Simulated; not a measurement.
# Phonons of Tl (P6_3/mmc, 2 atoms in the cell) against volume

Aim: how the phonons of Tl (P6_3/mmc, 2 atoms in the cell) shift with volume, and the thermal expansion that follows.

Program: an electronic-structure code. Level of theory: DFT PBEsol, scalar-relativistic, plane waves, PAW; PAW set soft_1. Results are calculated unless marked as measured.

## Step 1: Starting point

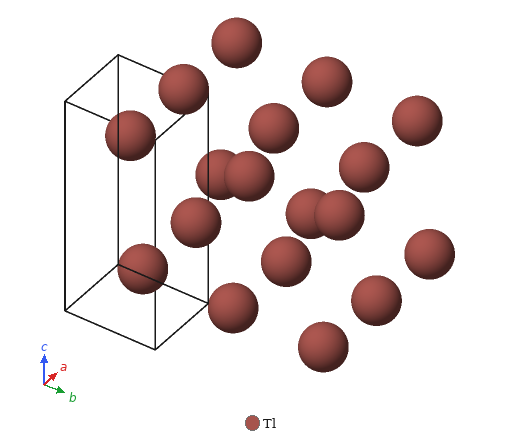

The cell as given, from a free direction (thallium brown). 3×3×1 cells are drawn.

## Step 2: Response at finite wavevector

The cell comes from relaxations at this level that are not shown. Stability and thermal properties need the whole zone. Linear response on a 3×3×2 q mesh gives force constants as far as a supercell of that size would.

Input file input.yaml:

```yaml
crystal:
  lattice:
    - [3.5021013998, 0.0, 0.0]
    - [-1.7510506999, 3.0329087789, 0.0]
    - [0.0, 0.0, 5.3931984437]
  atoms:
    - { symbol: Tl, position: [0.3333333333, 0.6666666667, 0.25] }
    - { symbol: Tl, position: [0.6666666667, 0.3333333333, 0.75] }
kpoints:
  mp_grid: { grid: [15, 15, 8] }
hamiltonian:
  xc: pbesol
  pseudopotentials: { kind: paw, paw: { folder: soft_1 }, xc_functional: pbe }
scf:
  occupations: { method: methfessel_paxton, width: 0.2 }
output:
  eigenvalues: true
phonons:
  method: dfpt
  qmesh: [3, 3, 2]
  temperatures: { t_max: 1000, t_step: 50 }
  qpath:
    path:
      - [[0.0, 0.0, 0.0], [0.5, 0.0, 0.0], [0.33333333, 0.33333333, 0.0], [0.0, 0.0, 0.0], [0.0, 0.0, 0.5], [0.5, 0.0, 0.5], [0.33333333, 0.33333333, 0.5], [0.0, 0.0, 0.5]]
      - [[0.5, 0.0, 0.5], [0.5, 0.0, 0.0]]
      - [[0.33333333, 0.33333333, 0.5], [0.33333333, 0.33333333, 0.0]]
    npoints: 10
```

On the command line:

```sh
$ dft run input.yaml --threads 4 --pin off --max-ram 10240MiB --backend cpu --events-out ev --progress --plain --runs-dir out
```

Numbers of over 12 decimals in the logs are rounded to 6 here.

What it wrote:

```text
Engine: dft, x86_64-unknown-linux-gnu
Pseudopotentials: kind: paw
Pseudopotential: Tl, paw, valence charge 13, recommended cutoff 420 eV (normal), soft_1/Tl.paw
Functional definition: PBEsol
  exchange = pbesol_x
  correlation = pbesol_c
Crystal: 2 atoms, lattice volume = 57.284 Å³
Basis set: ecut = 420 eV, 1105 PW (Γ), exchange–correlation on 48×48×80 points (8 copies of the dense FFT grid, shifted against one another)
Bands: 17, of which v1, the nominal top of the filled ones, is band 13 counted from 1 (12 counted from 0)
Symmetry: 24 space group operations
k-points: 135 of 1800
Non-local potential: Tl, projectors of the file, l = 0: 2, l = 1: 2, l = 2: 2, l = 3: 1
PAW form: soft (Blöchl's): semilocal exchange-correlation on the pseudo side does not see the compensation charge
PAW frozen core: Tl, regenerated for the run's functional, and the local potential with it (the file was generated under x = pbe(κ = 0.804, μ = 0.219515), c = pbe(β = 0.066725))
PAW one-centre angular grid: Tl, 590 points (default); XC on 64 Gauss nodes
Initial density: superposition of atomic densities (chi_scale 0.1, normalization cell)
Initial wavefunctions: pseudopotential atomic-orbital guess
Functional: x = pbesol(κ = 0.804, μ = 0.123457), c = pbesol(β = 0.046)
SCF iter   1: F=—  HF=-22595.417783 eV  |F-HF|=—  |Δ(HF+E_count)|=         —  Δρ=1.49e-2  dr2=1.88e-1  ethr=3.10e-3  ⟨swp⟩=5.2  Hψ=10411  notcnv=0
preconditioner: auto → Kerker (q_TF=auto, 2.392 Å⁻¹)  [metal: Δε(μ)=0.076 eV  Ē_g=13.364 eV  σ=0.200 eV  W_gap=0.32  n_scr=22 (ndim 8)  ℏωp=25.0 eV  f_vac=0.000  D(μ)=0.65/eV (n_scr^D=2)]
SCF iter   2: F=—  HF=-22595.356591 eV  |F-HF|=—  |Δ(HF+E_count)|=   6.12e-2  S|Δr|=    0.00e0  Δρ=7.88e-3  dr2=5.33e-2  ethr=7.23e-4  ⟨swp⟩=1.9  Hψ=4334  notcnv=0
SCF iter   3: F=—  HF=-22595.339030 eV  |F-HF|=—  |Δ(HF+E_count)|=   1.76e-2  S|Δr|=    0.00e0  Δρ=2.21e-3  dr2=2.70e-3  ethr=2.05e-4  ⟨swp⟩=2.4  Hψ=3708  notcnv=0  defer=2
SCF iter   4: F=—  HF=-22595.338718 eV  |F-HF|=—  |Δ(HF+E_count)|=   3.11e-4  S|Δr|=    0.00e0  Δρ=2.98e-4  dr2=4.31e-5  ethr=1.04e-5  ⟨swp⟩=1.8  Hψ=3807  notcnv=0  defer=6
SCF iter   5: F=—  HF=-22595.338746 eV  |F-HF|=—  |Δ(HF+E_count)|=   2.81e-5  S|Δr|=    0.00e0  Δρ=6.13e-5  dr2=1.73e-6  ethr=1.66e-7  ⟨swp⟩=3.0  Hψ=4045  notcnv=0  defer=6
SCF iter   6: F=—  HF=-22595.338746 eV  |F-HF|=—  |Δ(HF+E_count)|=   1.96e-7  S|Δr|=    0.00e0  Δρ=1.28e-5  dr2=9.54e-8  ethr=6.65e-9  ⟨swp⟩=2.5  Hψ=4038  notcnv=0  defer=6
SCF iter   7: F=—  HF=-22595.338746 eV  |F-HF|=—  |Δ(HF+E_count)|=   5.54e-8  S|Δr|=    0.00e0  Δρ=2.68e-6  dr2=4.76e-9  ethr=3.67e-10  ⟨swp⟩=3.0  Hψ=4046  notcnv=0  defer=6
SCF iter   8: F=—  HF=-22595.338746 eV  |F-HF|=—  |Δ(HF+E_count)|=  6.15e-10  S|Δr|=    0.00e0  Δρ=6.82e-7  dr2=3.78e-10  ethr=1.83e-11  ⟨swp⟩=3.0  Hψ=4107  notcnv=0  defer=6
SCF iter   9: F=—  HF=-22595.338746 eV  |F-HF|=—  |Δ(HF+E_count)|=  5.09e-11  S|Δr|=    0.00e0  Δρ=1.62e-7  dr2=1.51e-11  ethr=1.45e-12  ⟨swp⟩=2.4  Hψ=4019  notcnv=0  defer=6
SCF iter  10: F=-22595.338746 eV  HF=-22595.338746 eV  |F-HF|=7.28e-12  |Δ(HF+E_count)|=    0.00e0  S|Δr|=    0.00e0  Δρ=2.33e-8  dr2=2.60e-13  ethr=1.00e-12  ⟨swp⟩=5.6  Hψ=8765  notcnv=0
SCF 1 converged in 10 iterations: F = -22595.338746 eV  dr2 = 2.60e-13
  greatest PAW one-centre occupation: 0.962 electrons in one spin orbital (limit 2), on the Tl atom at site 1 (counted from 0), in its partial waves of l = 2
NSCF: frozen V_eff on 135 k-points
WARN: eigensolver did not converge in 3 slots of this pass, the one above among them; of largest residual over every band (k=10): 1 band(s) unlocked (lowest unlocked band 16, counted from 0; max residual 9.74e-6 eV among the unlocked bands, 9.74e-6 eV over every band); of lowest unlocked band (k=10): band 16
NSCF: frozen V_eff on 320 k-points
DFPT response loops at q = (0, 0, 0) (fractional): preconditioner auto → Kerker (q_TF=auto, 2.392 Å⁻¹) (partly filled bands, converged f_vac=0.000); β = 1.00, the filter's whole step (`scf.mixing.beta` (0.50) is not read by the response loops under this deck's `scf.mixing.preconditioner`; to damp them name `kerker` or `kerker_dos`, under which they read `scf.mixing.beta`, and type it under 1.00, their step now; both keys bind the ground state too); Broyden in place of MSR1
NSCF: frozen V_eff on 640 k-points
DFPT response loops at q = (0, 0, -0.5) (fractional): mixed as the last ones told, above
NSCF: frozen V_eff on 1200 k-points
DFPT response loops at q = (0, 0.333333, 0) (fractional): mixed as the last ones told, above
NSCF: frozen V_eff on 1200 k-points
DFPT response loops at q = (0, 0.333333, -0.5) (fractional): mixed as the last ones told, above
NSCF: frozen V_eff on 1200 k-points
DFPT response loops at q = (0.333333, 0.333333, 0) (fractional): mixed as the last ones told, above
NSCF: frozen V_eff on 1200 k-points
DFPT response loops at q = (0.333333, 0.333333, -0.5) (fractional): mixed as the last ones told, above
SCF converged after 10 iterations
Stability not checked: this state was not tested for a lower state beside it, because cold or Methfessel-Paxton smearing, or corrected tetrahedra, fill the levels in a way that the test cannot read (fill_not_monotonic; see scf.lower_state_search)
Free energy (F): -22595.338746 eV
Harris-Foulkes:  -22595.338746 eV  (|F-HF|=7.28e-12)
Internal energy: -22595.340175 eV  (E = F + TS)
E sigma→0 (E₀):  -22595.339104 eV
Entropy (-TS):   0.001428 eV (0.714 meV/atom)
Fermi energy:    10.392636 eV
--- Per-component energies (eV) ---
  E_band       = 17.032060
  E_kinetic    = 533.378641
  E_local      = -1621.152226  (includes V_loc(G=0)·N_el)
  E_nonlocal   = 633.569219
  E_hartree    = 599.828579
  E_xc         = -369.484377
  E_vxc        = -247.645463  (∫ρ·V_xc dr)
  E_paw        = -20075.481750  (= ΣΔE_a)
  E_vpaw       = -480.775178  (= ΣTr[D̂ρ^β])
  E_aug_tail   = -0.000084  (compensation charges beyond the density's cutoff)
  E_ewald      = -2296.074842
  E_core_change = 0.076665  (= ΣΔE_core)
  E_smearing   = 0.001428  (= −TS)
  E_closure    = 0.000000  (closes the sum)
  Σ components = -22595.338746   (vs F -22595.338746, Δ=0.00e0)
--- Band table (eV; the first three rows and the last of 135) ---
  k-point 0: bands = [... 9 lower, -0.6295, 0.3423, 5.6535, 7.6715, 17.9071, 17.9071, 20.0870, 20.0870]
  k-point 1: bands = [... 9 lower, -0.6341, 0.4304, 4.8972, 8.6046, 17.9811, 17.9811, 20.0065, 20.0065]
  k-point 2: bands = [... 9 lower, -0.6511, 0.7034, 3.7535, 10.2774, 18.1971, 18.1971, 18.7902, 19.7666]
  k-point 134: bands = [... 9 lower, -0.6275, 6.2208, 6.2208, 9.3615, 9.3615, 10.5829, 10.5829, 18.4356]
--- Phonons (Γ-DFPT): 2 representative perturbations + reference (Σ response iterations 4) ---
  ASR residual: 6.726e-5 → 0.000e0 eV/Å²; symmetrization residual: 5.924e-12 eV/Å²
  ASR residual per site (eV/Å²): 6.73e-5 6.73e-5
  Γ frequencies (cm⁻¹): 0.00 0.00 0.00 33.74 33.74 92.65
--- Phonons (arbitrary-q DFPT): 6 irreducible q on the 3×3×2 mesh ---
  q = [0.0000, 0.0000, 0.0000] (star 1, of the zone-centre solve; hermiticity 1.12e-13, symmetrization 1.84e-12): -0.00 0.00 0.00 33.74 33.74 92.65
  q = [0.0000, 0.0000, -0.5000] (star 1, 2 solved perturbations in 455 linear systems a pass and spin channel, the states on 320 of 1800 k-point pairs; hermiticity 5.13e-11, symmetrization 2.56e-11): 21.73 21.73 21.73 21.73 53.50 53.50
  q = [0.0000, 0.3333, 0.0000] (star 6, 3 solved perturbations on 600 of 1800 k-point pairs; hermiticity 5.45e-6, symmetrization 5.23e-8): 20.92 30.14 45.32 55.95 64.16 72.41
  q = [0.0000, 0.3333, -0.5000] (star 6, 3 solved perturbations on 600 of 1800 k-point pairs; hermiticity 9.58e-6, symmetrization 1.21e-7): 34.50 34.50 34.51 34.51 72.76 72.76
  q = [0.3333, 0.3333, 0.0000] (star 2, 2 solved perturbations in 830 linear systems a pass and spin channel, the states on 600 of 1800 k-point pairs; hermiticity 1.58e-5, symmetrization 3.46e-6): 43.29 50.75 50.75 61.07 61.07 68.28
  q = [0.3333, 0.3333, -0.5000] (star 2, 2 solved perturbations in 830 linear systems a pass and spin channel, the states on 600 of 1800 k-point pairs; hermiticity 1.17e-5, symmetrization 2.00e-6): 22.86 22.86 51.91 51.91 74.10 74.10
  sum rule: each row above includes the acoustic sum rule's correction from the zone centre's row sums; it moved no ω² by more than (0.30 cm⁻¹)²
  mesh force constants: q→R imaginary residual 1.29e-16; ASR residual 6.726e-5 → 0.000e0 eV/Å²; symmetrization residual 1.332e-15 eV/Å²
  interpolated dispersion: 93 rows × 6 modes
  density of states and harmonic sums: on the 21×21×12 q-mesh, interpolated from the force constants of a 3×3×2 supercell (no non-analytic term)
  largest difference from the sums on the solved wave vectors: F 5.55e-2 eV, S 6.96e-5 and C_V 1.41e-5 eV/K
  zero-point energy: 0.017548 eV/cell   skipped modes (ω ≤ 0): 4, of them read as no rigid motion or as one in doubt: 1 (2.268e-3 modes/cell left out, lowest -0.34 cm⁻¹)   left out of the sums: 4.72e-4 of the cell's modes: C_V's classical limit lies that fraction below 3 k_B per atom; for a crystal, a wire or a layer, F and S can be off by more, and a phonons.interpolated_qmesh denser along its periods is the remedy for the sampling
```

Run time: 38 s. Hardware: 4 threads of AMD EPYC 9R45 (Zen 5), shared host; peak memory 1.7 GiB.

Numbers from this step:

```yaml
volume_per_atom: 28.64 Å³
gap_on_the_k_mesh: 0 eV
sum_rule_residual_before_enforcement: 6.73e-5 eV/Å²
lowest_frequency_on_the_path: 0 cm⁻¹
point_group: 6/mmm
highest_frequency_on_the_path_or_at_a_solved_wavevector: 92.65 cm⁻¹
mean_frequency: 47.2 cm⁻¹
debye_temperature_second_moment: 94 K
logarithmic_mean_frequency: 42.9 cm⁻¹
highest_optical_mode_at_the_zone_centre_no_lo_to_term: 92.65 cm⁻¹
lowest_optical_zone_centre_mode: 33.74 cm⁻¹
lowest_mode_on_the_q_mesh_acoustic_modes_at_gamma_apart: 20.92 cm⁻¹
zero_point_energy_per_atom: 8.77 meV
heat_capacity_at_300_k: 24.81 J/(mol atoms K)
vibrational_entropy_at_300_k: 64.35 J/(mol atoms K)
```

Frequencies (cm⁻¹) solved at each irreducible wavevector; negative means imaginary. Frequencies by wavevector, by row:

```csv
q in reciprocal lattice units,star,mode 1,mode 2,mode 3,mode 4,mode 5,mode 6
0 0 0,1,0,0,0,33.7,33.7,92.7
0 0 -0.5,1,21.7,21.7,21.7,21.7,53.5,53.5
0 0.3333 0,6,20.9,30.1,45.3,56,64.2,72.4
0 0.3333 -0.5,6,34.5,34.5,34.5,34.5,72.8,72.8
0.3333 0.3333 0,2,43.3,50.8,50.8,61.1,61.1,68.3
0.3333 0.3333 -0.5,2,22.9,22.9,51.9,51.9,74.1,74.1
```

Symmetry leaves 6 wavevectors to solve. The lowest mode among them, the acoustic zeros apart, lies at q = (0, 0.333, 0) and is real, 20.9 cm⁻¹.

## Step 3: Relaxing at another volume, volume ratio 0.97

The volume is scaled by 0.97 and held, while shape and atoms relax as far as symmetry allows. The modes can then be followed against volume.

input.yaml, the sections that differ from step 2:

```yaml
crystal:
  lattice:
    - [3.4667242195, 0.0, 0.0]
    - [-1.7333621097, 3.002271242, 0.0]
    - [0.0, 0.0, 5.3387179669]
  atoms:
    - { symbol: Tl, position: [0.3333333333, 0.6666666667, 0.25] }
    - { symbol: Tl, position: [0.6666666667, 0.3333333333, 0.75] }
output:
  forces: true
  stress: true
  eigenvalues: true
relax:
  adjacent_minimum: "off"
  f_tol: 0.001
  max_steps: 60
  cell: { stress_tol: 0.01, fix: [volume] }
# kpoints, hamiltonian, scf: as in step 2
# phonons: removed
```

What it wrote:

```text
[...]
Crystal: 2 atoms, lattice volume = 55.566 Å³
Basis set: ecut = 420 eV, 1091 PW (Γ), exchange–correlation on 48×48×72 points (8 copies of the dense FFT grid, shifted against one another)
Bands: 17, of which v1, the nominal top of the filled ones, is band 13 counted from 1 (12 counted from 0)
Symmetry: 24 space group operations
[...]
k-points: 135 of 1800
[...]
--- Relaxed structure (5 steps of the walk, 5 accepted, 1 SCFs on fresh bases) ---
  F+E_penalty+E_count = -22595.33257491 eV   max|allowed force component| = 4.857e-17 eV/Å   (the final SCF, on the basis selected at the relaxed cell)
  cell:  # Å, volume = 55.5656 Å³
    - [3.454964, -2.8769699420742845e-11, 0]
    - [-1.727482, 2.992087, 0]
    - [0, 0, 5.375124]
  atoms:
    - { symbol: Tl, position: [0.333333, 0.666667, 0.25] }
    - { symbol: Tl, position: [0.666667, 0.333333, 0.750000] }
[key lines of the parts left out:]
SCF converged after 4 iterations
Free energy (F): -22595.332575 eV
Fermi energy:    10.834206 eV
P = ⅓ Tr σ = 1.1827 GPa (11.827 kbar)
```

The job ended after 2.9 s (4 threads; peak memory 0.55 GiB; 10 s of CPU time).

Relaxation path:

```
step  energy less that of the first step (eV)  largest force component (eV/Å)  pressure (GPa)  volume (Å³)
   1                                   0.0000                          0.0000            1.21        55.57
   2                                   0.0000                          0.0000            1.21        55.57
   3                                  -0.0001                          0.0000            1.19        55.57
   4                                  -0.0001                          0.0000            1.19        55.57
   5                                  -0.0001                          0.0000            1.18        55.57
  6*                                  -0.0001                          0.0000            1.18        55.57
```

Relaxation steps marked * repeat the geometry before them on a plane-wave basis chosen anew for their cell, so energy and pressure can jump there.

The run keeps the 24 symmetry operations that it works with, so distortions that break them were not tested.

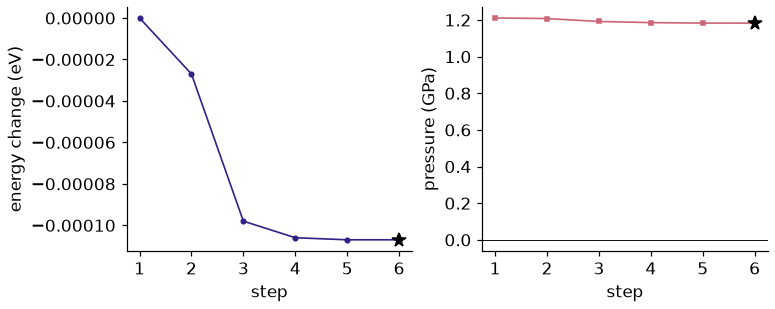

Energy and pressure along the relaxation. Stars mark steps on a basis chosen anew.

| conventional cell, symmetrised | before | after | change |
| --- | --- | --- | --- |
| a (Å) | 3.467 | 3.455 | -0.3 % |
| b (Å) | 3.467 | 3.455 | -0.3 % |
| c (Å) | 5.339 | 5.375 | +0.7 % |
| volume (Å³/atom) | 27.78 | 27.78 | +0.0 % |

The relaxed structure:

```xyz
2
Lattice="3.4550 0.0000 0.0000 -1.7275 2.9921 0.0000 0.0000 0.0000 5.3751" Properties=species:S:1:pos:R:3 pbc="T T T"
Tl    0.0000    1.9947    1.3438
Tl    1.7275    0.9974    4.0313
```

Numbers from this step:

- pressure: 1.183 GPa
- volume per atom: 27.78 Å³

The cell grew by 0.0 % in volume.

## Step 4: Phonons at the other volume, volume ratio 0.97

The phonons are repeated at this volume on the same k and q meshes.

input.yaml, the sections that differ from step 3:

```yaml
crystal:
  lattice:
    - [3.4549639531, 0.0, 0.0]
    - [-1.7274819765, 2.9920865526, 0.0]
    - [0.0, 0.0, 5.3751244835]
  atoms:
    - { symbol: Tl, position: [0.3333333333, 0.6666666667, 0.25] }
    - { symbol: Tl, position: [0.6666666667, 0.3333333333, 0.75] }
output:
  eigenvalues: true
phonons:
  method: dfpt
  qmesh: [3, 3, 2]
  temperatures: { t_max: 1000, t_step: 50 }
  qpath:
    path:
      - [[0.0, 0.0, 0.0], [0.5, 0.0, 0.0], [0.33333333, 0.33333333, 0.0], [0.0, 0.0, 0.0], [0.0, 0.0, 0.5], [0.5, 0.0, 0.5], [0.33333333, 0.33333333, 0.5], [0.0, 0.0, 0.5]]
      - [[0.5, 0.0, 0.5], [0.5, 0.0, 0.0]]
      - [[0.33333333, 0.33333333, 0.5], [0.33333333, 0.33333333, 0.0]]
    npoints: 10
# kpoints, hamiltonian, scf: as in step 3
# relax: removed
```

What it wrote:

```text
[...]
Crystal: 2 atoms, lattice volume = 55.566 Å³
Basis set: ecut = 420 eV, 1085 PW (Γ), exchange–correlation on 48×48×72 points (8 copies of the dense FFT grid, shifted against one another)
Bands: 17, of which v1, the nominal top of the filled ones, is band 13 counted from 1 (12 counted from 0)
Symmetry: 24 space group operations
k-points: 135 of 1800
[...]
SCF iter   1: F=—  HF=-22595.416334 eV  |F-HF|=—  |Δ(HF+E_count)|=         —  Δρ=1.57e-2  dr2=1.99e-1  ethr=3.10e-3  ⟨swp⟩=5.2  Hψ=10434  notcnv=0
[...]
SCF iter  10: F=-22595.332575 eV  HF=-22595.332575 eV  |F-HF|=0.00e0  |Δ(HF+E_count)|=  1.09e-11  S|Δr|=    0.00e0  Δρ=2.34e-8  dr2=2.54e-13  ethr=1.00e-12  ⟨swp⟩=5.6  Hψ=8784  notcnv=0
SCF 1 converged in 10 iterations: F = -22595.332575 eV  dr2 = 2.54e-13
[...]
NSCF: frozen V_eff on 135 k-points
[...]
SCF converged after 10 iterations
[...]
Free energy (F): -22595.332575 eV
[...]
Internal energy: -22595.332707 eV  (E = F + TS)
E sigma→0 (E₀):  -22595.332608 eV
Entropy (-TS):   0.000132 eV (0.066 meV/atom)
Fermi energy:    10.834206 eV
[...]
--- Band table (eV; the first three rows and the last of 135) ---
  k-point 0: bands = [... 9 lower, -0.1870, 0.5798, 6.0261, 7.9588, 18.6735, 18.6735, 20.8896, 20.8896]
  k-point 1: bands = [... 9 lower, -0.1922, 0.6691, 5.2326, 8.9306, 18.7475, 18.7475, 20.8054, 20.8054]
  k-point 2: bands = [... 9 lower, -0.2109, 0.9470, 4.0591, 10.6382, 18.9639, 18.9639, 19.2644, 20.5565]
  k-point 134: bands = [... 9 lower, -0.1818, 6.7457, 6.7457, 9.7827, 9.7827, 11.0068, 11.0068, 18.9634]
[...]
ASR residual: 5.685e-5 → 0.000e0 eV/Å²; symmetrization residual: 2.590e-10 eV/Å²
  ASR residual per site (eV/Å²): 5.69e-5 5.69e-5
  Γ frequencies (cm⁻¹): 0.00 0.00 0.00 33.66 33.66 95.96
--- Phonons (arbitrary-q DFPT): 6 irreducible q on the 3×3×2 mesh ---
[...]
interpolated dispersion: 93 rows × 6 modes
[...]
zero-point energy: 0.018643 eV/cell   skipped modes (ω ≤ 0): 3   left out of the sums: 9.45e-5 of the cell's modes: C_V's classical limit lies that fraction below 3 k_B per atom; for a crystal, a wire or a layer, F and S can be off by more, and a phonons.interpolated_qmesh denser along its periods is the remedy for the sampling
```

It took 36 s on 4 threads; peak memory 1.6 GiB; 2.3 min of CPU time.

Numbers from this step:

| Property | Result |
| --- | --- |
| sum-rule residual before enforcement | 5.69e-5 eV/Å² |
| highest frequency on the path or at a solved wavevector | 96 cm⁻¹ |
| mean frequency | 50.1 cm⁻¹ |
| Debye temperature (second moment) | 100 K |
| logarithmic mean frequency | 45.6 cm⁻¹ |
| highest optical mode at the zone centre (no LO-TO term) | 95.96 cm⁻¹ |
| lowest optical zone-centre mode | 33.66 cm⁻¹ |
| lowest mode on the q mesh (acoustic modes at Γ apart) | 21.8 cm⁻¹ |
| zero-point energy per atom | 9.32 meV |
| heat capacity at 300 K | 24.80 J/(mol atoms K) |
| vibrational entropy at 300 K | 62.91 J/(mol atoms K) |

Frequencies (cm⁻¹) solved at each irreducible wavevector; negative means imaginary. Frequencies by wavevector, by row:

```
q in reciprocal lattice units  star  mode 1  mode 2  mode 3  mode 4  mode 5  mode 6
                        0 0 0     1       0       0       0    33.7    33.7      96
                     0 0 -0.5     1    21.9    21.9    21.9    21.9    56.6    56.6
                   0 0.3333 0     6    21.8    31.3    47.5    60.3    69.1    76.1
                0 0.3333 -0.5     6    36.1    36.1    37.4    37.4    76.9    76.9
              0.3333 0.3333 0     2    47.8    53.5    53.5    65.5    65.5    73.1
           0.3333 0.3333 -0.5     2    25.9    25.9    56.7    56.7    78.6    78.6
```

The highest optical mode at the zone centre (no LO-TO term) is 96.0 cm⁻¹, +3.3 cm⁻¹ against the base run.

(Continued in part 2 of 2.)

[Logs are printed without paths, hosts, clocks, repeated set-up lines and the standing remarks that a program may print on its own settings, such as how far it seeks lower states.]

[Hosts, paths, dates, database ids (printed as entryN), source tags and the programs' standing remarks are cut or masked in the printed files.]
